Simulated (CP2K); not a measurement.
# CH3BSe2 (SMILES [Se]=CB[SeH]) at PM6

Aim: the vertical electron affinity of CH3BSe2 at PM6, from 2 runs. 

The results are computed with CP2K 2026.2.

**1. Starting point**

The species is CH3BSe2 (7 atoms), typed as a singlet with charge 0. SMILES: `[Se]=CB[SeH]`. Geometry: a GFN2-xTB relaxation, a rough one for these elements and not checked as a minimum.

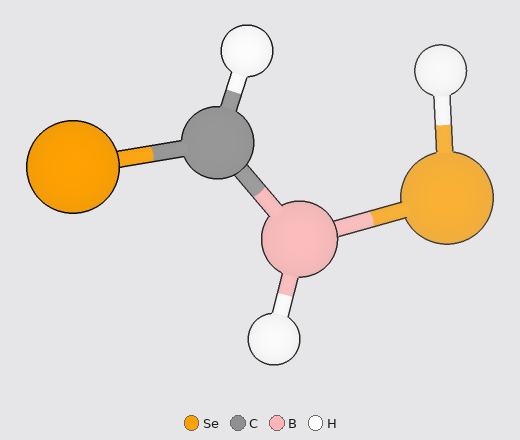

The structure, seen from a chosen angle (selenium orange, carbon grey, boron pink, hydrogen white).

**2. Energy and gradient at PM6**

molecule.xyz reads:

```xyz
7

Se    -1.675440     1.979830     0.364300
C     -0.610960     0.675310    -0.196990
B      0.330030    -0.136030     0.696200
Se     1.312440    -1.574390    -0.030610
H     -0.667610     0.452270    -1.263580
H      0.463850     0.094310     1.833230
H      0.847690    -1.491300    -1.402540
```

job.inp reads:

```
&GLOBAL
    PROJECT job
    RUN_TYPE ENERGY_FORCE
    PRINT_LEVEL MEDIUM
&END

&FORCE_EVAL
    METHOD Quickstep
    &DFT
        &QS
            METHOD PM6
            EPS_DEFAULT 1.0E-10
            &SE
                &COULOMB
                    CUTOFF [angstrom] 50
                    RC_RANGE [angstrom] 0
                &END
                &EXCHANGE
                    CUTOFF [angstrom] 50
                    RC_RANGE [angstrom] 0
                &END
            &END
        &END
        ! cluster boundary conditions
        &POISSON
            PERIODIC NONE
            POISSON_SOLVER ANALYTIC
        &END
        &SCF
            SCF_GUESS ATOMIC
            EPS_SCF 1.0E-07
            MAX_SCF 100
            ADDED_MOS 4
            &DIAGONALIZATION
                ALGORITHM STANDARD
            &END
            &MIXING
                METHOD DIRECT_P_MIXING
                ALPHA 0.4
            &END
        &END
        ! extra output
        &PRINT
            &MOMENTS
                PERIODIC F
                REFERENCE COM
                MAX_MOMENT 1
            &END
            &MO ON
                ENERGIES T
                OCCUPATION_NUMBERS T
                NDIGITS 6
                &EACH
                    QS_SCF 0
                &END
                ADD_LAST NUMERIC
            &END
            &HIRSHFELD OFF
            &END
        &END
    &END
    &SUBSYS
        ! vacuum box
        &CELL
            ABC 15 15.6 15.2
            PERIODIC NONE
        &END
        &TOPOLOGY
            COORD_FILE_NAME molecule.xyz
            COORD_FILE_FORMAT XYZ
            &CENTER_COORDINATES
            &END
        &END
    &END
    ! extra output
    &PRINT
        &FORCES ON
        &END
    &END
&END
```

Started as:

```
$ OMP_NUM_THREADS=1 cp2k.psmp job.inp > job.out
```

The program printed:

```text
CP2K| version string:                                       CP2K version 2026.2
 CP2K| Input file name                                                   job.inp

 GLOBAL| Basis set file name                                           BASIS_SET
 GLOBAL| Potential file name                                           POTENTIAL
 GLOBAL| Coordinate file name                                       molecule.xyz
 GLOBAL| Method name                                                        CP2K
 GLOBAL| Project name                                                        job
 GLOBAL| Run type                                                   ENERGY_FORCE
 GLOBAL| FFT library                                                       FFTW3
 GLOBAL| Diagonalization library                                       ScaLAPACK
 GLOBAL| Global print level                                               MEDIUM
 GLOBAL| Total number of message passing processes                             1
 GLOBAL| Number of threads for this process                                    1
 GLOBAL| CPU model name                                                  UNKNOWN

[... 155 lines left out ...]
  Step     Update method      Time    Convergence         Total energy    Change
[... 27 lines left out ...]
  *** SCF run converged in    25 steps ***
[... 6 lines left out ...]
  Total energy [eV]:                                         -502.94317712450527
[... 2 lines left out ...]
  Heat of formation [kcal/mol]:                               -26.12520381187618
[... 25 lines left out ...]
 SE_DIPOLE| Dipole type                                             non-periodic
 SE_DIPOLE| Moment [a.u.]          -0.23328187       0.45303403       0.63320939
 SE_DIPOLE| Moment [Debye]         -0.59294331       1.15149753       1.60945757
 SE_DIPOLE| Derivative [a.u.]       0.00000000       0.00000000       0.00000000
[... 40 lines left out ...]
 dbcsr_finalize                     462 11.0    0.001    0.001    0.003    0.003
[... 2 lines left out ...]
 -------------------------------------------------------------------------------
```

Wall time 0.22 s (1 thread of Arm Neoverse V2, shared host).

**3. The doublet anion, same level**

molecule.xyz is that of step 2.

calc.inp reads:

```
&GLOBAL
   PROJECT_NAME calc
   RUN_TYPE ENERGY_FORCE
   PRINT_LEVEL MEDIUM
&END GLOBAL

&FORCE_EVAL
   METHOD QS
   &DFT
      CHARGE -1
      MULTIPLICITY 2
      SPIN_POLARIZED T
      &QS
         METHOD PM6
         EPS_DEFAULT 1.0E-10
         &SE
            &COULOMB
               CUTOFF [angstrom] 50
               RC_RANGE [angstrom] 0
            &END COULOMB
            &EXCHANGE
               CUTOFF [angstrom] 50
               RC_RANGE [angstrom] 0
            &END EXCHANGE
         &END SE
      &END QS
      &POISSON
         PERIODIC NONE
         POISSON_SOLVER ANALYTIC
      &END POISSON
      &SCF
         SCF_GUESS ATOMIC
         EPS_SCF 1.0E-07
         MAX_SCF 80
         ADDED_MOS 4
         &DIAGONALIZATION
            ALGORITHM STANDARD
         &END DIAGONALIZATION
         &MIXING
            METHOD DIRECT_P_MIXING
            ALPHA 0.4
         &END MIXING
      &END SCF
      &PRINT
         &MOMENTS
            PERIODIC F
            REFERENCE COM
            MAX_MOMENT 1
         &END MOMENTS
         &MO ON
            ENERGIES T
            OCCUPATION_NUMBERS T
            NDIGITS 6
            &EACH
               QS_SCF 0
            &END EACH
            ADD_LAST NUMERIC
         &END MO
         &HIRSHFELD OFF
         &END HIRSHFELD
      &END PRINT
   &END DFT
   &SUBSYS
      &CELL
         ABC 15 15.6 15.2
         PERIODIC NONE
      &END CELL
      &TOPOLOGY
         COORD_FILE_NAME molecule.xyz
         COORD_FILE_FORMAT XYZ
         &CENTER_COORDINATES
         &END CENTER_COORDINATES
      &END TOPOLOGY
   &END SUBSYS
   &PRINT
      &FORCES ON
      &END FORCES
   &END PRINT
&END FORCE_EVAL
```

Started as:

```
$ OMP_NUM_THREADS=1 cp2k.psmp calc.inp > calc.out
```

The program printed:

```text
CP2K| version string:                                       CP2K version 2026.2
 CP2K| Input file name                                                  calc.inp

 GLOBAL| Basis set file name                                           BASIS_SET
 GLOBAL| Potential file name                                           POTENTIAL
 GLOBAL| Coordinate file name                                       molecule.xyz
 GLOBAL| Method name                                                        CP2K
 GLOBAL| Project name                                                       calc
 GLOBAL| Run type                                                   ENERGY_FORCE
 GLOBAL| FFT library                                                       FFTW3
 GLOBAL| Diagonalization library                                       ScaLAPACK
 GLOBAL| Global print level                                               MEDIUM
 GLOBAL| Total number of message passing processes                             1
 GLOBAL| Number of threads for this process                                    1
 GLOBAL| CPU model name                                                  UNKNOWN

[... 163 lines left out ...]
  Step     Update method      Time    Convergence         Total energy    Change
[... 29 lines left out ...]
  *** SCF run converged in    27 steps ***
[... 6 lines left out ...]
  Total energy [eV]:                                         -505.67119810497508
[... 2 lines left out ...]
  Heat of formation [kcal/mol]:                               -89.03486710274483
[... 37 lines left out ...]
 SE_DIPOLE| Dipole type                                             non-periodic
 SE_DIPOLE| Moment [a.u.]          -1.12032758       1.51881921       0.70410402
 SE_DIPOLE| Moment [Debye]         -2.84758839       3.86045301       1.78965373
 SE_DIPOLE| Derivative [a.u.]       0.00000000       0.00000000       0.00000000
[... 40 lines left out ...]
 dbcsr_finalize                     969 11.1    0.002    0.002    0.006    0.006
[... 2 lines left out ...]
 -------------------------------------------------------------------------------
```

Run time: 0.22 s. Hardware: 1 thread of Arm Neoverse V2, shared host.

**4. What came out**

Level: PM6.

| quantity | value |
| --- | --- |
| singlet CH3BSe2: total energy | -18.48282 Eh |
| singlet CH3BSe2: dipole moment | 2.07 D |
| singlet CH3BSe2: HOMO energy | -8.43 eV |
| singlet CH3BSe2: LUMO energy | -2.41 eV |
| singlet CH3BSe2: HOMO–LUMO gap | 6.02 eV |
| singlet CH3BSe2: heat of formation | -26.1 kcal/mol |
| singlet CH3BSe2: largest force on an atom | 7.609 eV/Å |
| doublet anion: total energy | -18.58308 Eh |
| doublet anion: HOMO energy (highest over α and β) | -2.97 eV |
| doublet anion: LUMO energy (lowest over α and β) | 3.10 eV |
| doublet anion: heat of formation | -89.0 kcal/mol |
| doublet anion: largest force on an atom | 5.933 eV/Å |
| vertical electron affinity (to the doublet anion) | 2.728 eV |

**Reading.** At fixed nuclei the extra electron is bound by 2.73 eV (63 kcal/mol). The largest force (singlet CH3BSe2) is 7.61 eV/Å: the shape isn't a stationary point for this species at this level.
